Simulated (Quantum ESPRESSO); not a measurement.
# Al7GaP8 (Ga on 12 % of the Al sites, one arrangement): spectral function in the small cell's zone, part 5 of 5

How much of the parent's band structure survives the second element in Al7GaP8 (Ga on 12 % of the Al sites, one arrangement)?

Quantum ESPRESSO 7.5; DFT, LDA, plane waves, ultrasoft GBRV pseudopotentials, scalar-relativistic.

So far, gap on the k-mesh (eV): step 2 (relaxation) 1.46.

The structure was built from a prototype and need not be the compound's stable phase.

### Step 5. Unfolding onto the small cell (continued)

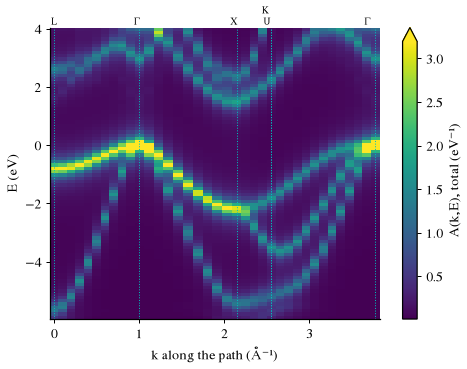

A(k,E), total over k along the path and E. Zero: valence-band maximum.

Peaks of A(k,E) at the labelled points: for each region the eleven nearest the zero at most, each over 6 % of that point's highest, and the highest may be left out; weight and spread sum the levels within three half widths or 0.3 eV, so near peaks share levels. Peaks of the spectral function:

```csv
point,weight on,E (eV),A (1/eV),weight near the peak,rms spread of levels (eV)
L,total,-5.66,1.318,0.852,0.041
L,total,-0.82,3.166,1.995,0.015
L,total,1.64,0.257,0.106,0.031
L,total,2.6,1.331,0.898,0.088
Γ,total,0,4.752,2.974,0
Γ,total,2.96,1.618,0.955,0.066
X,total,-5.44,1.313,0.864,0.051
X,total,-2.2,3.184,1.999,0.01
X,total,1.46,1.815,1.172,0.064
X,total,2.36,1.38,0.815,0.026
U,total,-5.72,0.527,0.882,0.24
U,total,-5.2,1.148,0.987,0.273
U,total,-3.54,1.635,0.998,0
U,total,-1.82,1.62,1,0.022
U,total,2.24,1.542,0.983,0.093
K,total,-5.72,0.527,0.882,0.24
K,total,-5.2,1.148,0.987,0.273
K,total,-3.54,1.635,0.998,0
K,total,-1.82,1.62,1,0.022
K,total,2.24,1.542,0.983,0.093
```

Edge weights, by row:

```csv
state (among the solved points),E (eV),k1,k2,k3,weight
valence top,0,0,0,0,0.991
conduction bottom,1.459,0.5,0,0.5,0.331
conduction bottom,1.459,0.5,0.5,0,0.331
conduction bottom,1.459,0,0.5,0.5,0.331
```

States with weight above 0.08 nearest the zero at L of the zone, within the window kept, -6.2 to 4.0 eV (levels that the program groups as degenerate share a row):

```csv
E (eV),"weight, total"
-5.66,0.75
-5.53,0.10
-0.84,0.75
-0.81,0.50
-0.80,0.74
1.64,0.10
2.41,0.14
2.62,0.75
```

States with weight above 0.08 nearest the zero at Γ of the zone, within the window kept, -6.2 to 4.0 eV (levels that the program groups as degenerate share a row):

```csv
E (eV),"weight, total"
0.00,2.97
2.97,0.94
```

States with weight above 0.08 nearest the zero at X of the zone, within the window kept, -6.2 to 4.0 eV (levels that the program groups as degenerate share a row):

```csv
E (eV),"weight, total"
-5.53,0.20
-5.41,0.67
-2.21,1.00
-2.19,1.00
1.46,0.99
1.64,0.18
2.35,0.66
2.41,0.15
```

States with weight above 0.08 nearest the zero at U of the zone, within the window kept, -6.2 to 4.0 eV (levels that the program groups as degenerate share a row):

```csv
E (eV),"weight, total"
-5.74,0.23
-5.19,0.65
-4.84,0.10
-3.54,1.00
-1.82,1.00
2.24,0.95
```

### Step 6. Summary of results

```json
{
  "least gap of the main run, on its meshes and path": "1.46 eV",
  "valence top among the solved points": "0.00 eV, weight 0.99 at (0.00, 0.00, 0.00) of the small cell's zone",
  "conduction bottom among the solved points": "1.46 eV, weight 0.33 at (0.50, 0.00, 0.50) of the small cell's zone",
  "weight of the stored levels near the edges (6 eV each way at most) held by levels of under half a state": "14 %, in 3.8 levels a point"
}
```

What this shows: In Al7GaP8 (Ga on 12 % of the Al sites, one arrangement), 74 % of the unfolded weight of the stored levels near the edges (6 eV each way at most) lies in levels of weight 0.8 or more, which follow one band of the small cell, and 14 % in levels under 0.5; close or degenerate levels can share a band's weight without a visible splitting, and the cell has a gap of 1.46 eV. At 21.2 eV the valence spectrum has its highest listed peaks within 10.8 eV at 1.5 eV (P 3p), 2.6 eV (P 3p) and 5.0 eV (P 3p). At 1486.7 eV the valence spectrum has its highest listed peaks within 13 eV at 1.7 eV (P 3p), 2.6 eV (P 3p), 5.0 eV (mixed, Al 3s leading) and 9.7 eV (P 3s), and the deeper Ga 3d line at 14.2 eV is higher still (without the spin–orbit splitting that a measurement shows). The shell named is the one with most of the intensity, cross sections included, not always the one with most states there. In the main run, from 1486.7 eV towards hard X-rays the P 3s share grows by 26 points, as its cross section falls more slowly with photon energy than those of the shells it gains on. Semilocal functionals put filled localised shells such as Ga 3d too near the top of the filled states. The spectra rest on a 4×4×4 mesh, so closely spaced maxima can be ripples of the mesh. Semilocal Kohn–Sham gaps are too small. Point labels of the unfolded spectra are those of the small cell's ideal zone; band tables of other cells use their own zones, and a strained cell shifts the points a little. One cell of 16 atoms and one direction of each star were sampled; over many such cells the split levels would merge into broadened bands.

Measured cost of this study's runs, whether or not they are used above (LDA, Al7GaP8, 16 atoms, cutoff 544.2 eV), all on 8 MPI ranks of Arm Neoverse V1, shared host:

| program | run | k-mesh | wall time |
| --- | --- | --- | --- |
| Quantum ESPRESSO's pw.x | relaxation of atoms | 4×4×4 | 20 s |
| Quantum ESPRESSO's pw.x | SCF | 4×4×4 | 22 s |
| Quantum ESPRESSO's projwfc.x | projections | 4×4×4 | 1.4 s |
| Quantum ESPRESSO's pw.x | bands at fixed density | – | 2.7 min |

Each time is that of one step. Some steps read the files of earlier runs, which need not all be listed here.

[Logs are printed without paths, hosts, clocks, repeated set-up lines and the standing remarks that a program may print on its own settings, such as how far it seeks lower states.]

[Hosts, paths, dates, database ids (printed as entryN), source tags and the programs' standing remarks are cut or masked in the printed files.]

[Maps of the electrostatic potential energy from the unnamed code leave out the sawtooth potential of an applied field or a dipole correction, so their vacuum need not be flat; work functions include it.]
